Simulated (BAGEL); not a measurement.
# SiNH5 (SMILES [SiH3]N): B3LYP/6-31G(d) (density fitting with cc-pvqz-jkfit, spherical functions)

What is the energy change on altering one bond length of SiNH5 at B3LYP/6-31G* (density fitting with cc-pvqz-jkfit, spherical functions)? 

The calculation is run with BAGEL 1.2.2.

1 further run of the same task is left out (set aside as unsound or not needed).

### 1 The molecule

The species is SiNH5 (7 atoms), meant as a singlet with charge 0. SMILES: `[SiH3]N`. The shape is that of a PBE0-D4/def2-TZVP optimisation.

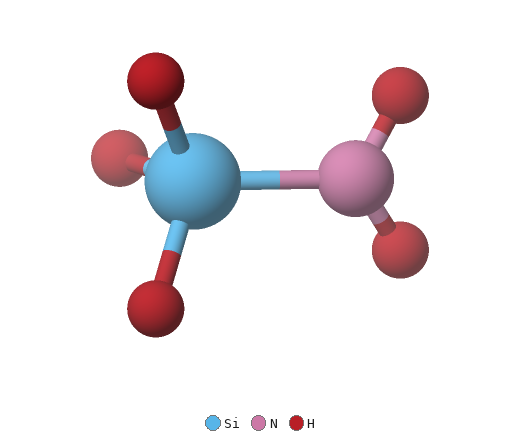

Viewed from a chosen angle; silicon blue, nitrogen pink, hydrogen red.

### 2 The energy at B3LYP/6-31G(d) (density fitting with cc-pvqz-jkfit, spherical functions)

job.json reads:

```json
{ "bagel" : [

{
  "title" : "molecule",
  "basis" : "6-31gs.json",
  "df_basis" : "cc-pvqz-jkfit",
  "angstrom" : true,
  "geometry" : [
    { "atom" : "Si", "xyz" : [   -0.413010,   -0.292700,   -0.422350 ] },
    { "atom" : "N", "xyz" : [    0.611760,    0.348670,    0.801280 ] },
    { "atom" : "H", "xyz" : [   -0.018320,   -1.706330,   -0.653330 ] },
    { "atom" : "H", "xyz" : [   -1.813170,   -0.217090,    0.068940 ] },
    { "atom" : "H", "xyz" : [   -0.367930,    0.402730,   -1.743970 ] },
    { "atom" : "H", "xyz" : [    0.391580,    1.238230,    1.219480 ] },
    { "atom" : "H", "xyz" : [    1.609100,    0.226510,    0.729930 ] }
  ]
},
{
  "title" : "ks",
  "xc_func" : "b3lyp"
},
{
  "title" : "print",
  "file" : "orbitals.molden",
  "orbitals" : true
}

]}
```

The basis set 6-31G* is read from a file made from the Basis Set Exchange's data (not shown).

Command:

```
BAGEL_NUM_THREADS=1 BAGEL job.json > job.out
```

Output:

```text
* using 1 threads per process

  ===============================================================
  ===============================================================

  *** Geometry ***

  { "atom" : "Si", "xyz" : [     -0.780476,     -0.553123,     -0.798126 ] },
  { "atom" : "N", "xyz" : [      1.156059,      0.658891,      1.514200 ] },
  { "atom" : "H", "xyz" : [     -0.034620,     -3.224496,     -1.234615 ] },
  { "atom" : "H", "xyz" : [     -3.426395,     -0.410241,      0.130278 ] },
  { "atom" : "H", "xyz" : [     -0.695287,      0.761049,     -3.295626 ] },
  { "atom" : "H", "xyz" : [      0.739979,      2.339916,      2.304483 ] },
  { "atom" : "H", "xyz" : [      3.040758,      0.428042,      1.379368 ] },

  Number of auxiliary basis functions:      509

  Since a DF basis is specified, we compute 2- and 3-index integrals:
    o Being stored without compression. Storage requirement is 0.007 GB

  Number of basis functions:       42
  Number of electrons      :       26

    * METHOD: MOLECULE                             0.36

  *** Kohn-Sham DFT ***

    * Removing 10775 points whose weight is below 1.00e-10
    * Grid points: 93567

  === Nuclear Repulsion ===
    64.8398447588

       - DIIS with orbital gradients will be used.

  === KS iteration (b3lyp / 6-31gs.json) ===
      0       -333.70558441          0.16698333           0.37
      1       -333.36762721          0.13542557           0.27
      2       -329.00574966          0.21259862           0.23
      3       -343.29674547          0.16741994           0.22
      4       -342.79521298          0.14416436           0.22
      5       -345.61024366          0.11081734           0.22
      6       -346.23113214          0.08688944           0.30
      7       -347.23043632          0.01245805           0.29
      8       -347.25424744          0.00545543           0.27
      9       -347.25858195          0.00084489           0.25
     10       -347.25867257          0.00007784           0.24
     11       -347.25867342          0.00000860           0.24
     12       -347.25867343          0.00000215           0.17
     13       -347.25867343          0.00000022           0.18
     14       -347.25867343          0.00000006           0.17
     15       -347.25867343          0.00000001           0.17
     16       -347.25867343          0.00000000           0.16
    * SCF iteration converged.

    * Permanent dipole moment:
           (   -0.379602,    -0.405653,    -0.105700) a.u.

    * METHOD: KS                                   4.41

    * METHOD: PRINT                                0.01

  ===============================================================
```

Wall time 5.4 s (1 thread of AMD EPYC 7R43 (Zen 3), shared host); peak memory 0.21 GiB.

### 3 The distorted shape

dft.json reads:

```json
{ "bagel": [

{
  "title": "molecule",
  "basis": "6-31gs.json",
  "df_basis": "cc-pvqz-jkfit",
  "angstrom": true,
  "geometry": [
    { "atom": "Si", "xyz": [      -0.236860,      -1.004374,      -0.756922 ] },
    { "atom": "N", "xyz": [       0.787910,      -0.363004,       0.466708 ] },
    { "atom": "H", "xyz": [       0.157830,      -2.418004,      -0.987902 ] },
    { "atom": "H", "xyz": [      -1.637020,      -0.928764,      -0.265632 ] },
    { "atom": "H", "xyz": [      -0.191780,      -0.308944,      -2.078542 ] },
    { "atom": "H", "xyz": [       0.391580,       1.238230,       1.219480 ] },
    { "atom": "H", "xyz": [       1.785250,      -0.485164,       0.395358 ] }
  ]
},

{
  "title": "ks",
  "xc_func": "b3lyp"
},

{
  "title": "print",
  "file": "orbitals.molden",
  "orbitals": true
}

]}
```

The basis set 6-31G* is read from a file made from the Basis Set Exchange's data (not shown).

Command:

```
BAGEL_NUM_THREADS=1 BAGEL dft.json > dft.out
```

Output:

```text
* using 1 threads per process

  ===============================================================
  ===============================================================

  *** Geometry ***

  { "atom" : "Si", "xyz" : [     -0.447601,     -1.897992,     -1.430375 ] },
  { "atom" : "N", "xyz" : [      1.488934,     -0.685978,      0.881950 ] },
  { "atom" : "H", "xyz" : [      0.298255,     -4.569365,     -1.866864 ] },
  { "atom" : "H", "xyz" : [     -3.093519,     -1.755110,     -0.501972 ] },
  { "atom" : "H", "xyz" : [     -0.362412,     -0.583820,     -3.927875 ] },
  { "atom" : "H", "xyz" : [      0.739979,      2.339916,      2.304483 ] },
  { "atom" : "H", "xyz" : [      3.373634,     -0.916827,      0.747118 ] },

  Number of auxiliary basis functions:      509

  Since a DF basis is specified, we compute 2- and 3-index integrals:
    o Being stored without compression. Storage requirement is 0.007 GB

  Number of basis functions:       42
  Number of electrons      :       26

    * METHOD: MOLECULE                             0.24

  *** Kohn-Sham DFT ***

    * Removing 9962 points whose weight is below 1.00e-10
    * Grid points: 94380

  === Nuclear Repulsion ===
    62.3540150316

       - DIIS with orbital gradients will be used.

  === KS iteration (b3lyp / 6-31gs.json) ===
      0       -333.28176628          0.15682403           0.23
      1       -333.16147079          0.10623778           0.24
      2       -327.45300242          0.20767375           0.20
      3       -336.89434818          0.16352204           0.16
      4       -341.14631646          0.16890970           0.17
      5       -339.73611919          0.16436639           0.17
      6       -338.76778724          0.15795433           0.15
      7       -328.64331135          0.12772371           0.15
      8       -339.09270213          0.13609525           0.15
      9       -340.32077152          0.12947314           0.16
     10       -340.68201707          0.13148341           0.20
     11       -342.77301712          0.14074880           0.15
     12       -340.48827498          0.13205504           0.15
     13       -329.31613306          0.14605338           0.15
     14       -344.85382212          0.09110653           0.15
     15       -346.43010407          0.06188155           0.15
     16       -345.49328745          0.06697938           0.15
     17       -346.99001091          0.02931567           0.14
     18       -347.10211528          0.01104189           0.15
     19       -347.11732060          0.00377293           0.15
     20       -347.11954620          0.00087475           0.15
     21       -347.11965932          0.00019048           0.17
     22       -347.11966536          0.00001853           0.20
     23       -347.11966547          0.00000742           0.16
     24       -347.11966548          0.00000398           0.16
     25       -347.11966549          0.00000085           0.16
     26       -347.11966549          0.00000029           0.16
     27       -347.11966549          0.00000032           0.16
     28       -347.11966549          0.00000004           0.16
     29       -347.11966549          0.00000001           0.16
    * SCF iteration converged.

    * Permanent dipole moment:
           (   -0.370257,    -0.305298,    -0.020343) a.u.

    * METHOD: KS                                   5.38

    * METHOD: PRINT                                0.01

  ===============================================================
```

Run time: 6.3 s. Hardware: 1 thread of AMD EPYC 7R43 (Zen 3), shared host; peak memory 0.22 GiB.

### 4 What came out

At B3LYP/6-31G* (density fitting with cc-pvqz-jkfit, spherical functions):

| quantity | value |
| --- | --- |
| first shape: total energy | -347.25867 Eh |
| first shape: dipole moment | 1.44 D |
| first shape: HOMO energy | -6.82 eV |
| first shape: LUMO energy | 0.72 eV |
| first shape: HOMO–LUMO gap | 7.55 eV |
| distorted shape: total energy | -347.11967 Eh |
| distorted shape: dipole moment | 1.22 D |
| distorted shape: HOMO energy | -6.75 eV |
| distorted shape: LUMO energy | -3.09 eV |
| distorted shape: HOMO–LUMO gap | 3.66 eV |
| energy change with the N2–H6 bond stretched from 1.007 to 1.813 Å | 3.783 eV |

In words: One bond (distorted shape) is far stretched, which a spin-restricted single reference describes badly; a broken-symmetry solution may lie lower. With the N2–H6 bond stretched from 1.007 to 1.813 Å the energy rises by 3.78 eV (365 kJ/mol). The first shape isn't relaxed at this level, so the change isn't measured from a minimum. A restricted reference can't describe the breaking bond well at this length.
